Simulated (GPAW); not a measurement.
**Near-edge structure at the N K edge of wurtzite (GaN)₁₋ₓ(InN)ₓ at x = 0**

Aim: the N K edge in wurtzite (GaN)₁₋ₓ(InN)ₓ at x = 0, one member of a composition series.

Method: X-ray absorption from dipole matrix elements to empty bands, plane-wave PAW PBE, in GPAW 26.7.0.

**1. The structure**

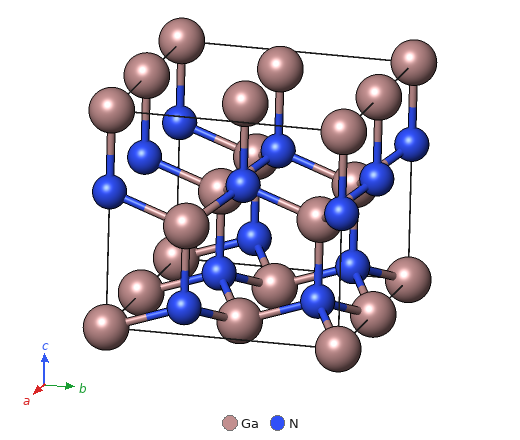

The cell as given, slightly off an axis (gallium pink, nitrogen blue). Some periodic images of atoms are drawn too.

Structure file:

```xyz
16
Lattice="6.3780 0.0000 0.0000 0.0000 5.5235 0.0000 0.0000 0.0000 5.1850" Properties=species:S:1:pos:R:3 pbc="T T T"
Ga    0.0000    0.0000    0.0000
N     0.0000    1.8412    0.6425
Ga    0.0000    1.8412    2.5925
N     0.0000    0.0000    3.2350
Ga    1.5945    2.7618    0.0000
N     1.5945    4.6029    0.6425
Ga    1.5945    4.6029    2.5925
N     1.5945    2.7618    3.2350
Ga    3.1890    0.0000    0.0000
N     3.1890    1.8412    0.6425
Ga    3.1890    1.8412    2.5925
N     3.1890    0.0000    3.2350
Ga    4.7835    2.7618    0.0000
N     4.7835    4.6029    0.6425
Ga    4.7835    4.6029    2.5925
N     4.7835    2.7618    3.2350
```

**2. Relaxation**

The cell was built by hand, so its atoms are relaxed first: near-edge features follow bond lengths closely.

relax.py reads:

```python
import numpy as np
from ase import Atoms
from ase.parallel import parprint, paropen
from gpaw import GPAW, PW, FermiDirac, Mixer, MixerDif, setup_paths
from ase.optimize import BFGS

atoms = Atoms('GaNGaNGaNGaNGaNGaNGaNGaN',
    cell=[[6.378, 0, 0],
     [0, 5.52351, 0],
     [0, 0, 5.185]],
    scaled_positions=[[0, 0, 0],
     [0, 0.333333, 0.123907],
     [0, 0.333333, 0.5],
     [0, 0, 0.623907],
     [0.25, 0.5, 0],
     [0.25, 0.833333, 0.123907],
     [0.25, 0.833333, 0.5],
     [0.25, 0.5, 0.623907],
     [0.5, 0, 0],
     [0.5, 0.333333, 0.123907],
     [0.5, 0.333333, 0.5],
     [0.5, 0, 0.623907],
     [0.75, 0.5, 0],
     [0.75, 0.833333, 0.123907],
     [0.75, 0.833333, 0.5],
     [0.75, 0.5, 0.623907]],
    pbc=True)
atoms.calc = GPAW(legacy_gpaw=True, mode=PW(500, force_complex_dtype=True), xc='PBE', setups={},
    kpts={'size': (3, 3, 3), 'gamma': True}, occupations=FermiDirac(0.08),
    charge=0, mixer=Mixer(0.1, 5, 50), maxiter=150,
    convergence={'density': 0.0001, 'eigenstates': 1e-6}, txt='relax.txt')
steps = []
opt = BFGS(atoms, logfile='-')
opt.attach(lambda: steps.append([atoms.get_potential_energy(), float(np.linalg.norm(atoms.get_forces(), axis=1).max())]))
done = opt.run(fmax=0.05, steps=30)
out = dict(done=bool(done), steps=steps, frac=atoms.get_scaled_positions().tolist())
import json
with paropen('out.json', 'w') as f:
    json.dump(out, f)
```

Launch:

```console
$ OMP_NUM_THREADS=1 mpirun -n 4 gpaw python relax.py
```

Numbers of over 12 decimals in the logs are rounded to 6 here.

The program printed:

```text
Input parameters:
  convergence: {density: 0.0001,
                eigenstates: 1e-06}
  kpts: {gamma: True,
         size: (3, 3, 3)}
  maxiter: 150
  mixer: {backend: pulay,
          beta: 0.1,
          method: separate,
          nmaxold: 5,
          weight: 50}
  mode: {ecut: 500.0,
         force_complex_dtype: True,
         name: pw}
  occupations: {fixmagmom: False,
                name: fermi-dirac,
[...]
(s=0, k=0, n=31, [0.00, 0.00, 0.00]) -> (s=0, k=0, n=32, [0.00, 0.00, 0.00])
No difference between direct/indirect transitions

Forces in eV/Ang:
[...]
14 Ga   -0.00042    0.00160   -0.00838
 15 N    -0.00179    0.00105    0.00880
Step     Time          Energy          fmax
BFGS:    0 01:45:48      -91.980011        0.093368
BFGS:    1 01:45:54      -91.980951        0.081814
BFGS:    2 01:46:01      -91.980410        0.086640
BFGS:    3 01:46:09      -91.981399        0.009517
[key lines of the parts left out:]
Converged after 7 iterations.
Dipole moment: (-0.000000, 4.673610, -5.985922) |e|*Ang
Free energy:    -91.981399
Fermi level: 7.49629
```

Run time: 46 s. Hardware: 4 MPI ranks of Intel Xeon Platinum 8259CL at 2.50GHz (Skylake/Cascade Lake), shared host; peak memory 0.24 GiB.

In 3 steps the energy fell by 1 meV (energies extrapolated to zero smearing) and the largest force to 0.009 eV/Å. No atom moved by more than 0.005 Å.

**3. The field without a hole**

The ground state comes first: it tells whether the system has a gap, which decides how the excited electron is treated.

scf.py reads:

```python
import numpy as np
from ase import Atoms
from ase.parallel import parprint, paropen
from gpaw import GPAW, PW, FermiDirac, Mixer, MixerDif, setup_paths
from gpaw.test import gen
setup_paths.insert(0, '.')
gen('N', name='nch1s', xcname='PBE', corehole=(1, 0, 0), write_xml=True)
from gpaw.mpi import world
world.barrier()

atoms = Atoms('GaNGaNGaNGaNGaNGaNGaNGaN',
    cell=[[6.378, 0, 0],
     [0, 5.52351, 0],
     [0, 0, 5.185]],
    scaled_positions=[[0, 0.9999918, 0.0004548],
     [0, 0.3332985, 0.1231778],
     [0, 0.3333411, 0.5004343],
     [0, 0.0000345, 0.6235841],
     [0.2500049, 0.5000011, 0.0004471],
     [0.2500413, 0.8332989, 0.1231757],
     [0.2500051, 0.8333319, 0.5004269],
     [0.2500416, 0.5000342, 0.6235801],
     [0.5, 0.0000108, 0.00044],
     [0.5, 0.3332992, 0.1231772],
     [0.5, 0.3333222, 0.50042],
     [0.5, 0.0000339, 0.6235804],
     [0.7499951, 0.5000011, 0.0004471],
     [0.7499587, 0.8332989, 0.1231757],
     [0.7499949, 0.8333319, 0.5004269],
     [0.7499584, 0.5000342, 0.6235801]],
    pbc=True)
atoms.calc = calc = GPAW(legacy_gpaw=True, mode=PW(500, force_complex_dtype=True), xc='PBE', setups={1: 'nch1s'},
    kpts={'size': (4, 5, 5), 'gamma': True}, occupations=FermiDirac(0.05),
    charge=0, mixer=Mixer(0.1, 5, 50), maxiter=150,
    convergence={'density': 0.0001, 'eigenstates': 1e-6}, txt='scf.txt')
energy = atoms.get_potential_energy() + calc.get_reference_energy()
ef = calc.get_fermi_level()
out = dict(energy=energy, fermi=ef, forces=atoms.get_forces().tolist())
parprint(f'all-electron energy {energy:.4f} eV, Fermi level {ef:.4f} eV')
ev = np.array([[calc.get_eigenvalues(k, s) for k in range(len(calc.get_ibz_k_points()))] for s in range(calc.get_number_of_spins())])
out['homo'], out['lumo'], out['counts'] = ev[ev < ef].max(), ev[ev > ef].min(), sorted(set((ev < ef).sum((0, 2)).tolist()))
out['filled'] = (ev[:, 0] < ef).sum(1).tolist()
import json
with paropen('out.json', 'w') as f:
    json.dump(out, f)
```

Launch:

```console
$ OMP_NUM_THREADS=1 mpirun -n 4 gpaw python scf.py
```

The program printed:

```text
Input parameters:
  convergence: {density: 0.0001,
                eigenstates: 1e-06}
  kpts: {gamma: True,
         size: (4, 5, 5)}
  maxiter: 150
  mixer: {backend: pulay,
          beta: 0.1,
          method: separate,
          nmaxold: 5,
          weight: 50}
  mode: {ecut: 500.0,
         force_complex_dtype: True,
         name: pw}
  occupations: {fixmagmom: False,
                name: fermi-dirac,
                width: 0.05}
  setups: {1: nch1s}
  xc: PBE

Initialize ...

[... PAW data sets ...]

Reference energy: -434931.144359  # eV

Spin-paired calculation

[... convergence settings ...]
Symmetries present (total): 2
  [... symmetry matrices ...]

100 k-points: 4 x 5 x 5 Monkhorst-Pack grid + [1/8,0.000000,0.000000]
39 k-points in the irreducible part of the Brillouin zone
       k-points in crystal coordinates                weights
   0:     0.00000000    0.00000000    0.00000000          1/100
   1:     0.00000000    0.00000000    0.20000000          2/100
   2:     0.00000000    0.00000000    0.40000000          2/100
   3:     0.00000000    0.20000000   -0.40000000          2/100
   4:     0.00000000    0.20000000   -0.20000000          2/100
   5:     0.00000000    0.20000000    0.00000000          2/100
   6:     0.00000000    0.20000000    0.20000000          2/100
   7:     0.00000000    0.20000000    0.40000000          2/100
   8:     0.00000000    0.40000000   -0.40000000          2/100
   9:     0.00000000    0.40000000   -0.20000000          2/100
          ...
  38:     0.50000000    0.40000000    0.40000000          2/100

Wave functions: Plane wave expansion
  Cutoff energy: 500.000 eV
  Number of coefficients (min, max): 4614, 4662
  Pulay-stress correction: 0.000000 eV/Ang^3 (de/decut=0.000000)
  Using FFTW library
  Wavefunction extrapolation:
    Improved wavefunction reuse through dual PAW basis

Occupation numbers: Fermi-Dirac:
  width: 0.0500  # eV

Eigensolver
   Davidson(niter=2)

Densities:
  Coarse grid: 35*30*27 grid
  Fine grid: 70*60*54 grid
  Total Charge: 0.000000

Density mixing:
  Method: separate
  Backend: pulay
  Linear mixing parameter: 0.1
  old densities: 5
  Width of damping distribution: 1.1
  Damping of long wavelength oscillations: 50

[... Hamiltonian set-up ...]
Number of atoms: 16
Number of atomic orbitals: 64
Number of bands in calculation: 43
Number of valence electrons: 64
Bands to converge: occupied

... initialized

Initializing position-dependent things.

Density initialized from atomic densities
Creating initial wave functions:
  43 bands from LCAO basis set

Positions:
   0 Ga     0.000000    5.523465    0.002358    ( 0.0000,  0.0000,  0.0000)
   1 N      0.000000    1.840978    0.638677    ( 0.0000,  0.0000,  0.0000)
   2 Ga     0.000000    1.841213    2.594752    ( 0.0000,  0.0000,  0.0000)
   3 N      0.000000    0.000191    3.233284    ( 0.0000,  0.0000,  0.0000)
   4 Ga     1.594531    2.761761    0.002318    ( 0.0000,  0.0000,  0.0000)
   5 N      1.594763    4.602735    0.638666    ( 0.0000,  0.0000,  0.0000)
   6 Ga     1.594533    4.602917    2.594713    ( 0.0000,  0.0000,  0.0000)
[...]
13 N      4.783237    4.602735    0.638666    ( 0.0000,  0.0000,  0.0000)
  14 Ga     4.783467    4.602917    2.594713    ( 0.0000,  0.0000,  0.0000)
  15 N      4.783235    2.761944    3.233263    ( 0.0000,  0.0000,  0.0000)

Unit cell:
           periodic     x           y           z      points  spacing
  1. axis:    yes    6.378000    0.000000    0.000000    35     0.1822
  2. axis:    yes    0.000000    5.523510    0.000000    30     0.1841
  3. axis:    yes    0.000000    0.000000    5.185000    27     0.1920

  Lengths:   6.378000   5.523510   5.185000
  Angles:   90.000000  90.000000  90.000000

Effective grid spacing dv^(1/3) = 0.1861

iter:   1  -105.071743
iter:   2   -98.642092   -1.08  -0.56
iter:   3   -92.007011   -0.21  -0.67
iter:   4   -92.214090   -1.12  -1.14
iter:   5   -92.012671   -1.98  -1.48
iter:   6   -92.012636   -3.50  -2.64
iter:   7   -92.090209   -2.13  -2.66
iter:   8   -92.012685   -2.17  -1.84
iter:   9   -92.012330   -3.89  -2.84
iter:  10   -92.011956c  -5.11  -2.97
iter:  11   -92.011938c  -6.09c -3.25
iter:  12   -92.011877c  -5.59  -3.32
iter:  13   -92.011910c  -6.02c -3.68
iter:  14   -92.011890c  -6.80c -3.39
iter:  15   -92.011870c  -5.23  -3.51
iter:  16   -92.011866c  -7.05c -4.00c

Converged after 16 iterations.

Dipole moment: (-0.000000, 4.675468, -5.987872) |e|*Ang

Energy contributions relative to reference atoms: (reference = -434931.144359)

Kinetic:       +248.266801
Potential:     -210.960755
External:        +0.000000
XC:            -129.321819
Entropy (-ST):   -0.000000
Local:           +0.003907
SIC:             +0.000000
--------------------------
Free energy:    -92.011866
Extrapolated:   -92.011866

Showing only first 2 kpts
 Kpt  Band  Eigenvalues  Occupancy
  0    30      6.49940    2.00000
  0    31      6.50009    2.00000
  0    32      8.39932    0.00000
  0    33     10.75762    0.00000

  1    30      6.38655    2.00000
  1    31      6.38737    2.00000
  1    32      9.32222    0.00000
  1    33     10.83557    0.00000

Fermi level: 7.47311

Gap: 1.899 eV
Transition (v -> c):
  (s=0, k=0, n=31, [0.00, 0.00, 0.00]) -> (s=0, k=0, n=32, [0.00, 0.00, 0.00])
No difference between direct/indirect transitions

Forces in eV/Ang:
  0 Ga    0.00000   -0.00446   -0.00157
  1 N     0.00000    0.00020    0.00799
  2 Ga    0.00000    0.00443   -0.00900
  3 N     0.00000   -0.00022    0.00604
  4 Ga    0.00013   -0.00278   -0.00293
  5 N     0.00071   -0.00007    0.00767
  6 Ga    0.00005    0.00276   -0.01029
[...]
13 N    -0.00071   -0.00007    0.00767
 14 Ga   -0.00005    0.00276   -0.01029
 15 N    -0.00080    0.00012    0.00592
Scalar-relativistic atomic PBE calculation for N (Nitrogen, Z=7)
Core hole in 1s state (1s occupation: 2.0)
300 radial gridpoints.
|------------------------------------------------|
|------------------------------------------------|
[... the atom generator's iteration count ...]

Energy contributions:
-------------------------
Kinetic:      +54.339986
XC:            -6.566540
Potential:   -102.225710
-------------------------
Total:        -54.452265

state      eigenvalue         ekin         rmax
-----------------------------------------------
1s^2.0 :   -14.137683    22.057244        0.148
2s^2.0 :    -0.682897     2.376541        1.013
2p^3.0 :    -0.260504     1.824138        0.974
-----------------------------------------------
(units: Bohr and Hartree)

Generating PAW setup
Kinetic energy of the core from tauc = 44.141722
Cutoffs:
rc(s)=1.140
rc(p)=1.000
rc(d)=1.090
rc(vbar)=1.120
rc(comp)=1.090
rc(nct)=1.140

Kinetic energy of the core states: 44.114489
Charge: 0.0
Core electrons: 2.0
Valence electrons: 5.0
Pseudo-core charge: 0.012446
Shape function alpha=8.417
Pseudo-electron charge 5.019651
state    eigenvalue         norm
--------------------------------
2s(2) :    -0.682897     1.073459
*s    :     0.317103
2p(3) :    -0.260504     0.953429
*p    :     0.739496
*d    :     0.000000
--------------------------------

Diagonalizing with gridspacing h=0.050

state   all-electron     PAW
-------------------------------
2s:      -0.682897    -0.683965
2p:      -0.260504    -0.262602
*d:                    0.047814
*f:                    0.075943
-------------------------------
all-electron energy -435023.1562 eV, Fermi level 7.4731 eV
```

Run time: 62 s. Hardware: 4 MPI ranks; peak memory 0.31 GiB; 4.1 min of CPU time.

The mesh shows a gap of 1.90 eV. The excited electron is kept all the same, so that all members of the series, with or without a gap, are treated alike.

**4. Cell without a hole, the energy reference**

The photon energy needs a difference of total energies, so the cell and mesh of the coming hole run are first run without a hole.

scf.py, as its differences from that of step 3:

```diff
@@ -32,3 +32,3 @@
 atoms.calc = calc = GPAW(legacy_gpaw=True, mode=PW(500, force_complex_dtype=True), xc='PBE', setups={1: 'nch1s'},
-    kpts={'size': (4, 5, 5), 'gamma': True}, occupations=FermiDirac(0.05),
+    kpts={'size': (3, 3, 3), 'gamma': True}, occupations=FermiDirac(0.02),
     charge=0, mixer=Mixer(0.1, 5, 50), maxiter=150,
```

The program printed:

```text
Input parameters:
  convergence: {density: 0.0001,
                eigenstates: 1e-06}
  kpts: {gamma: True,
         size: (3, 3, 3)}
  maxiter: 150
  mixer: {backend: pulay,
          beta: 0.1,
          method: separate,
          nmaxold: 5,
          weight: 50}
  mode: {ecut: 500.0,
         force_complex_dtype: True,
         name: pw}
  occupations: {fixmagmom: False,
                name: fermi-dirac,
[...]
2s(2) :    -0.682897     1.073459
*s    :     0.317103
2p(3) :    -0.260504     0.953429
*p    :     0.739496
*d    :     0.000000
--------------------------------

Diagonalizing with gridspacing h=0.050

state   all-electron     PAW
-------------------------------
2s:      -0.682897    -0.683965
2p:      -0.260504    -0.262602
*d:                    0.047814
*f:                    0.075943
-------------------------------
all-electron energy -435023.1257 eV, Fermi level 7.2577 eV
[key lines of the parts left out:]
Converged after 17 iterations.
Dipole moment: (-0.000000, 4.673835, -5.985034) |e|*Ang
Free energy:    -91.981305
Fermi level: 7.25768
```

Wall time 27 s (4 MPI ranks); peak memory 0.24 GiB.

Reference energy: -435023.126 eV with the cores included.

(Continued in part 2 of 2.)

[Banner, clock and machine lines of the logs are left out without a mark of their own.]

[Logs are printed without paths, hosts, clocks, repeated set-up lines and the standing remarks that a program may print on its own settings, such as how far it seeks lower states.]

[Hosts, paths, dates, database ids (printed as entryN), source tags and the programs' standing remarks are cut or masked in the printed files.]

[Lists of maxima count a maximum above −3 eV only where it reaches 4 % of the highest in the window and stands out from its surroundings by 2 % of it (1.5 % where it reaches 55 %); shoulders and weaker maxima are passed over, and of the rest the first, up to two pre-edge ones and the few strongest are named.]
